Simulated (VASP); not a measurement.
# CdS (Hawleyite): gap against volume and shear

Aim: follow the gap and pressure of CdS (Hawleyite) through compression, expansion and shear. All runs use LDA. The start is a cell from a database of measured crystal structures.

Calculated with VASP 6.6.1; LDA; plane waves and PAW (Cd, S).

## 1. Set-up

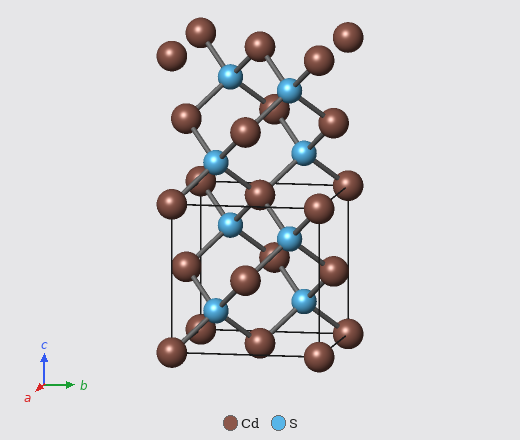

The cell as given, slightly off an axis (cadmium brown, sulfur blue). 1×1×2 cells are drawn. This picture shows the conventional cell, with its axes. Bonds to atoms that aren't drawn are left out. Some periodic images of atoms are drawn too.

As a file:

```
Cd S
1.0
     0.00000    2.91650    2.91650
     2.91650    0.00000    2.91650
     2.91650    2.91650    0.00000
Cd S
1 1
Cartesian
  0.0000 0.0000 0.0000
  1.4583 1.4583 1.4583
```

## 2. Reference run

A single point gives energy, forces and stress at these settings. LDA, the lowest rung, knows the local density alone.

INCAR

```
SYSTEM = CdS
PREC = Accurate
ENCUT = 400
EDIFF = 1E-06
NELM = 100
ISMEAR = -1
SIGMA = 0.05
LREAL = .FALSE.
ALGO = Normal
GGA = CA
NBANDS = 15
LORBIT = 11
LWAVE = .FALSE.
LCHARG = .FALSE.
KPAR = 2
ISIF = 2
```

POSCAR

```
CdS
1.0
    0.0000000000      2.9165000000      2.9165000000
    2.9165000000      0.0000000000      2.9165000000
    2.9165000000      2.9165000000      0.0000000000
Cd S
1 1
Direct
    0.0000000000      0.0000000000      0.0000000000
    0.2500000000      0.2500000000      0.2500000000
```

KPOINTS

```
Automatic mesh
0
Gamma
7 7 7
0 0 0
```

The projector-augmented-wave data sets are Cd and S (LDA family, release 64).

Run with:

```
$ mpirun -np 2 vasp_std
```

What it wrote:

```text
[banner, memory and clock lines left out]
running    2 mpi-ranks, on    1 nodes
 distrk:  each k-point on    1 cores,    2 groups
 distr:  one band on    1 cores,    1 groups

 POSCAR found type information on POSCAR CdS
 POSCAR found :  2 types and       2 ions
 LDA part: xc-table for (Slater(with rela. corr.)+CA(PZ))
 , standard interpolation
 POSCAR, INCAR and KPOINTS ok, starting setup
 FFT: planning ... GRIDC
 FFT: planning ... GRID_SOFT
 FFT: planning ... GRID
 WAVECAR not read
 entering main loop
       N       E                     dE             d eps       ncg     rms          rms(c)
DAV:   1     0.973999070023E+02    0.97400E+02   -0.78388E+03   608   0.888E+02
DAV:   2    -0.424878955140E+01   -0.10165E+03   -0.97210E+02   747   0.250E+02
DAV:   3    -0.788896603278E+01   -0.36402E+01   -0.36357E+01   719   0.497E+01
DAV:   4    -0.791114083596E+01   -0.22175E-01   -0.22173E-01   803   0.382E+00
DAV:   5    -0.791144520570E+01   -0.30437E-03   -0.30437E-03   712   0.418E-01    0.811E+00
DAV:   6    -0.742632220468E+01    0.48512E+00   -0.82008E-01   907   0.123E+01    0.643E+00
DAV:   7    -0.740061077952E+01    0.25711E-01   -0.16134E-01   705   0.302E+00    0.304E+00
DAV:   8    -0.739525869483E+01    0.53521E-02   -0.17414E-02   684   0.172E+00    0.232E-01
DAV:   9    -0.739479773997E+01    0.46095E-03   -0.20661E-03   768   0.727E-01    0.523E-02
DAV:  10    -0.739479072276E+01    0.70172E-05   -0.18499E-04   705   0.164E-01    0.589E-02
DAV:  11    -0.739480283502E+01   -0.12112E-04   -0.40665E-05   691   0.651E-02    0.129E-02
DAV:  12    -0.739479698670E+01    0.58483E-05   -0.19289E-05   914   0.599E-02    0.614E-03
DAV:  13    -0.739479713672E+01   -0.15003E-06   -0.14172E-06   601   0.884E-03
   1 F= -.73947971E+01 E0= -.73947963E+01  d E =-.157588E-05
```

Run time: 4 s. Hardware: 2 MPI ranks of AMD EPYC 9R45, shared host; peak memory 0.23 GiB.

Lines that name or quote the potential files are left out of all logs, and their timing lines are given in words.

From OUTCAR (step 2):

```text
ion  position               nearest neighbor table
   1  0.000  0.000  0.000-   2 2.53   2 2.53   2 2.53   2 2.53
   2  0.250  0.250  0.250-   1 2.53   1 2.53   1 2.53   1 2.53

  LATTYP: Found a face centered cubic cell.
 ALAT       =     5.8330000000

 Subroutine GETGRP returns: Found 24 space group operations
 (whereof 24 operations were pure point group operations)

The static configuration has the point symmetry T_d .

 Found     20 irreducible k-points:

   k-points           NKPTS =     20   k-points in BZ     NKDIM =     20   number of bands    NBANDS=     15

   dimension x,y,z NGX =    28 NGY =   28 NGZ =   28
   dimension x,y,z NGXF=    56 NGYF=   56 NGZF=   56

   ENCUT  =  400.0 eV  29.40 Ry    5.42 a.u.   6.73  6.73  6.73*2*pi/ulx,y,z

   NELECT =      18.0000    total number of electrons

 k-points in reciprocal lattice and weights: Automatic mesh
   0.00000000  0.00000000  0.00000000       0.003
   0.14285714  0.00000000  0.00000000       0.023
   0.28571429  0.00000000  0.00000000       0.023
   0.42857143  0.00000000  0.00000000       0.023
   0.14285714  0.14285714  0.00000000       0.017
   0.28571429  0.14285714  0.00000000       0.070
   0.42857143  0.14285714  0.00000000       0.070
  -0.42857143  0.14285714  0.00000000       0.070
  -0.28571429  0.14285714  0.00000000       0.070
[...]
-0.42857143  0.42857143  0.14285714       0.070
  -0.28571429  0.42857143  0.14285714       0.070

 average (electrostatic) potential at core
       1 -40.1176       2 -89.8446

 E-fermi :   1.6067

 k-point     1 :       0.0000    0.0000    0.0000
  band No.  band energies     occupation
    ...
      5      -6.1622      2.00000
      6      -6.1622      2.00000
      7       1.1288      1.99986
      8       1.1288      1.99986
      9       1.1288      1.99986
     10       2.0187      0.00053
     11       7.4880      0.00000
     12       7.4880      0.00000
     13       7.4880      0.00000
     14      12.2052      0.00000
    ...

 k-point     2 :       0.1429    0.0000    0.0000
  band No.  band energies     occupation
    ...
      5      -6.1641      2.00000
      6      -6.1641      2.00000
      7      -0.1723      2.00000
      8       0.9682      1.99999
      9       0.9682      1.99999
     10       3.0558      0.00000
     11       7.1714      0.00000
     12       7.7410      0.00000
     13       7.7410      0.00000
     14      11.8179      0.00000
    ...

 k-point     3 :       0.2857    0.0000    0.0000
  band No.  band energies     occupation
    ...
      5      -6.1542      2.00000
      6      -6.1542      2.00000
      7      -1.8604      2.00000
      8       0.6375      2.00000
      9       0.6375      2.00000
     10       3.8023      0.00000
     11       7.3659      0.00000
     12       8.0376      0.00000
     13       8.0376      0.00000
     14      11.7984      0.00000
    ...

  Total       -0.7423712     -0.7423712     -0.7423712     -0.0000000     -0.0000000     -0.0000000
  in kB      -23.9726352    -23.9726352    -23.9726352     -0.0000000     -0.0000000     -0.0000000
  external PRESSURE =     -23.9726352 kB  Pullay stress =       0.0000000 kB

  energy-cutoff  :      400.00
  volume of cell :       49.62
      direct lattice vectors                 reciprocal lattice vectors
     0.000000000  2.916500000  2.916500000    -0.171438368  0.171438368  0.171438368
     2.916500000  0.000000000  2.916500000     0.171438368 -0.171438368  0.171438368
     2.916500000  2.916500000  0.000000000     0.171438368  0.171438368 -0.171438368

 POSITION                                       TOTAL-FORCE (eV/Angst)
 -----------------------------------------------------------------------------------
      0.00000      0.00000      0.00000        -0.000000      0.000000     -0.000000
      1.45825      1.45825      1.45825         0.000000     -0.000000      0.000000
 -----------------------------------------------------------------------------------
    total drift:                                0.000000      0.000000     -0.000000

  FREE ENERGIE OF THE ION-ELECTRON SYSTEM (eV)
  ---------------------------------------------------
  free  energy   TOTEN  =        -7.3947971367 eV

  energy  without entropy=       -7.3947955608  energy(sigma->0) =       -7.39479635

 total charge
# of ion       s       p       d       tot
------------------------------------------
    1        0.442   0.334   9.549  10.325
    2        1.324   2.373   0.000   3.697
--------------------------------------------------
tot          1.765   2.707   9.549  14.021

[... 3 further parts left out ...]
```

The gap is read on the k-mesh alone, so it is an upper bound where the band edges lie off the mesh. At this level the cell is under a tension of 2.4 GPa, so at these settings it is away from equilibrium.

This step gave:

* SCF cycles: 13
* electrons: 18
* bands: 15
* irreducible k-points: 20
* symmetry operations: 24
* free energy (TOTEN): -7.395 eV
* Fermi energy: 1.607 eV
* pressure: -2.397 GPa
* metallic: no
* valence top at k: 0, 0, 0
* conduction bottom at k: 0, 0, 0
* least direct gap at k: 0, 0, 0
* gap on the k-mesh: 0.8899 eV
* least direct gap on the k-mesh: 0.8899 eV

The pressure is -2.40 GPa and the largest force 0.000 eV/Å, so the cell is not at a minimum at these settings.

## 3. Bands, cell as listed

Levels along the symmetry lines show where the bands peak and cross; KPOINTS_OPT computes them in the converged potential.

INCAR, as its differences from that of step 2:

```diff
@@ -10,3 +10,3 @@
 GGA = CA
-NBANDS = 15
+NBANDS = 21
 LORBIT = 11
@@ -15,2 +15 @@
 KPAR = 2
-ISIF = 2
```

POSCAR is that of step 2.

KPOINTS is that of step 2.

KPOINTS_OPT

```
Line mode
16
Line-mode
Reciprocal
  0.00000000   0.00000000   0.00000000 GAMMA
  0.50000000   0.00000000   0.50000000 X

  0.50000000   0.00000000   0.50000000 X
  0.50000000   0.25000000   0.75000000 W

  0.50000000   0.25000000   0.75000000 W
  0.37500000   0.37500000   0.75000000 K

  0.37500000   0.37500000   0.75000000 K
  0.00000000   0.00000000   0.00000000 GAMMA

  0.00000000   0.00000000   0.00000000 GAMMA
  0.50000000   0.50000000   0.50000000 L

  0.50000000   0.50000000   0.50000000 L
  0.62500000   0.25000000   0.62500000 U

  0.62500000   0.25000000   0.62500000 U
  0.50000000   0.25000000   0.75000000 W

  0.50000000   0.25000000   0.75000000 W
  0.50000000   0.50000000   0.50000000 L

  0.50000000   0.50000000   0.50000000 L
  0.37500000   0.37500000   0.75000000 K

  0.62500000   0.25000000   0.62500000 U
  0.50000000   0.00000000   0.50000000 X
```

Run with:

```
$ mpirun -np 2 vasp_std
```

What it wrote:

```text
[... set-up lines as in an earlier step ...]
 entering main loop
       N       E                     dE             d eps       ncg     rms          rms(c)
DAV:   1     0.101629246382E+03    0.10163E+03   -0.76808E+03   888   0.639E+02
DAV:   2    -0.363080066469E+01   -0.10526E+03   -0.98202E+02   955   0.195E+02
DAV:   3    -0.788883809607E+01   -0.42580E+01   -0.42350E+01   998   0.410E+01
DAV:   4    -0.791125335099E+01   -0.22415E-01   -0.22413E-01   966   0.297E+00
DAV:   5    -0.791144841898E+01   -0.19507E-03   -0.19507E-03  1016   0.255E-01    0.811E+00
DAV:   6    -0.742700379054E+01    0.48444E+00   -0.46415E-01  1108   0.881E+00    0.649E+00
DAV:   7    -0.740075309227E+01    0.26251E-01   -0.13325E-01   985   0.207E+00    0.302E+00
DAV:   8    -0.739519769204E+01    0.55554E-02   -0.13665E-02   943   0.114E+00    0.232E-01
DAV:   9    -0.739479418233E+01    0.40351E-03   -0.12554E-03  1027   0.459E-01    0.718E-02
DAV:  10    -0.739479123846E+01    0.29439E-05   -0.12053E-04   968   0.110E-01    0.591E-02
DAV:  11    -0.739479971667E+01   -0.84782E-05   -0.37853E-05   940   0.349E-02    0.223E-02
DAV:  12    -0.739479705029E+01    0.26664E-05   -0.47809E-06  1038   0.232E-02    0.723E-03
DAV:  13    -0.739479713013E+01   -0.79846E-07   -0.94458E-07   629   0.495E-03
   1 F= -.73947971E+01 E0= -.73947963E+01  d E =-.157653E-05
 Start KPOINTS_OPT (optional k-point list driver)
k-point batch [1-20\160]
       N       E                     dE             ncg
DAV:   1     0.459395625115E+03   -0.63616E+04      864
DAV:   2    -0.166976150877E+04   -0.21292E+04      963
DAV:   3    -0.175827917832E+04   -0.88518E+02      995
DAV:   4    -0.175872490897E+04   -0.44573E+00      983
DAV:   5    -0.175872860451E+04   -0.36955E-02      996
DAV:   6    -0.175872864955E+04   -0.45044E-04      974
DAV:   7    -0.175872865016E+04   -0.61044E-06      881
[...]
k-point batch [141-160\160]
       N       E                     dE             ncg
DAV:   1     0.233272668492E+03   -0.11185E+05      904
DAV:   2    -0.176687223081E+04   -0.20001E+04      935
DAV:   3    -0.184506042151E+04   -0.78188E+02     1062
DAV:   4    -0.184544835241E+04   -0.38793E+00      930
DAV:   5    -0.184545164331E+04   -0.32909E-02     1062
DAV:   6    -0.184545168492E+04   -0.41613E-04      957
DAV:   7    -0.184545168551E+04   -0.58820E-06      966
```

The job ended after 22 s (2 MPI ranks; peak memory 0.25 GiB).

OUTCAR, selected parts (step 3):

```text
The static configuration has the point symmetry T_d .

 Found     20 irreducible k-points:

   k-points           NKPTS =     20   k-points in BZ     NKDIM =     20   number of bands    NBANDS=     21

   NELECT =      18.0000    total number of electrons

 E-fermi :   1.6068

 k-point     1 :       0.0000    0.0000    0.0000
  band No.  band energies     occupation
    ...
      5      -6.1619      2.00000
      6      -6.1619      2.00000
      7       1.1289      1.99986
      8       1.1289      1.99986
      9       1.1289      1.99986
     10       2.0188      0.00053
     11       7.4881      0.00000
     12       7.4881      0.00000
     13       7.4881      0.00000
     14      12.2053      0.00000
    ...

 k-point     2 :       0.1429    0.0000    0.0000
  band No.  band energies     occupation
    ...
      5      -6.1637      2.00000
      6      -6.1637      2.00000
      7      -0.1722      2.00000
      8       0.9684      1.99999
      9       0.9684      1.99999
     10       3.0559      0.00000
     11       7.1715      0.00000
     12       7.7411      0.00000
     13       7.7411      0.00000
     14      11.8180      0.00000
    ...

  Total       -0.7462207     -0.7462207     -0.7462207     -0.0000000      0.0000000     -0.0000000
  in kB      -24.0969413    -24.0969413    -24.0969413     -0.0000000      0.0000000     -0.0000000
  external PRESSURE =     -24.0969413 kB  Pullay stress =       0.0000000 kB

 POSITION                                       TOTAL-FORCE (eV/Angst)
 -----------------------------------------------------------------------------------
      0.00000      0.00000      0.00000        -0.000000      0.000000      0.000000
      1.45825      1.45825      1.45825         0.000000     -0.000000     -0.000000
 -----------------------------------------------------------------------------------
    total drift:                                0.000000      0.000000      0.000000

  FREE ENERGIE OF THE ION-ELECTRON SYSTEM (eV)
  ---------------------------------------------------
  free  energy   TOTEN  =        -7.3947971301 eV

  energy  without entropy=       -7.3947955536  energy(sigma->0) =       -7.39479634

[... 8 parts as in an earlier step ...]

[... 5 further parts left out ...]
```

Spin-orbit coupling is off here; it would split degenerate levels.

This step gave:

- bands: 21
- pressure: -2.410 GPa
- least gap on mesh and path: 0.8898 eV
- least direct gap on mesh and path: 0.8899 eV

The electronic bands at the labelled points (eV, zero at the valence-band top; v1 is the highest filled band, c1 the lowest empty one):

| point | v4 | v3 | v2 | v1 | c1 | c2 | c3 | c4 |
| --- | --- | --- | --- | --- | --- | --- | --- | --- |
| Γ | -7.29 | 0.00 | 0.00 | 0.00 | 0.89 | 6.36 | 6.36 | 6.36 |
| X | -6.84 | -4.06 | -1.92 | -1.92 | 3.31 | 4.17 | 8.95 | 10.54 |
| W | -6.65 | -4.00 | -2.34 | -2.25 | 5.24 | 5.29 | 7.02 | 7.82 |
| K | -6.70 | -4.04 | -2.61 | -1.57 | 4.02 | 5.29 | 8.26 | 8.90 |
| Γ | -7.29 | 0.00 | 0.00 | 0.00 | 0.89 | 6.36 | 6.36 | 6.36 |
| L | -6.91 | -4.52 | -0.77 | -0.77 | 2.78 | 6.84 | 6.84 | 7.23 |
| U | -6.70 | -4.04 | -2.61 | -1.57 | 4.02 | 5.29 | 8.26 | 8.90 |
| W | -6.65 | -4.00 | -2.34 | -2.25 | 5.24 | 5.29 | 7.02 | 7.82 |
| L | -6.91 | -4.52 | -0.77 | -0.77 | 2.78 | 6.84 | 6.84 | 7.23 |
| K | -6.70 | -4.04 | -2.61 | -1.57 | 4.02 | 5.29 | 8.26 | 8.90 |
| jump to U | -6.70 | -4.04 | -2.61 | -1.57 | 4.02 | 5.29 | 8.26 | 8.90 |
| X | -6.84 | -4.06 | -1.92 | -1.92 | 3.31 | 4.17 | 8.95 | 10.54 |

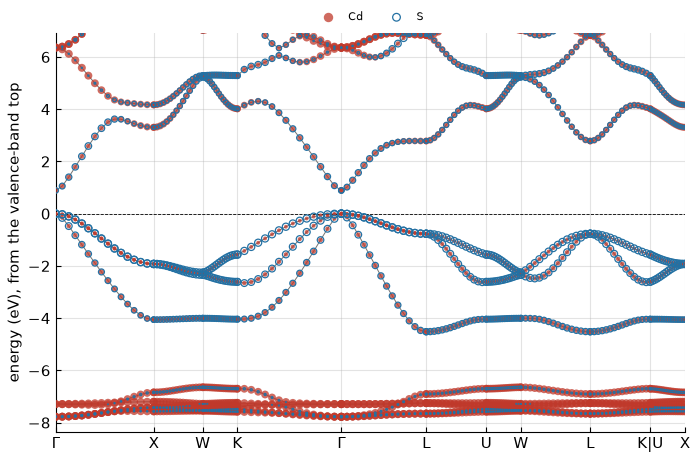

Electronic bands along the path; dots are coloured as in the legend, and their area grows with the weight.

The path finds the gap of the mesh within 0.02 eV, so the mesh comes close to both band edges.

(Continued in part 2 of 4.)

[Lines on the potential files, build, host, timing and source positions are cut from VASP's logs without a mark.]

[Logs are printed without paths, hosts, clocks, repeated set-up lines and the standing remarks that a program may print on its own settings, such as how far it seeks lower states.]

[Hosts, paths, dates, database ids (printed as entryN), source tags and the programs' standing remarks are cut or masked in the printed files.]

[A measured line is paired with the nearest computed mode of its activity, which favours agreement.]

[In band tables of VASP the shares of atoms and orbitals are scaled to a sum of 1 inside the atoms' spheres.]
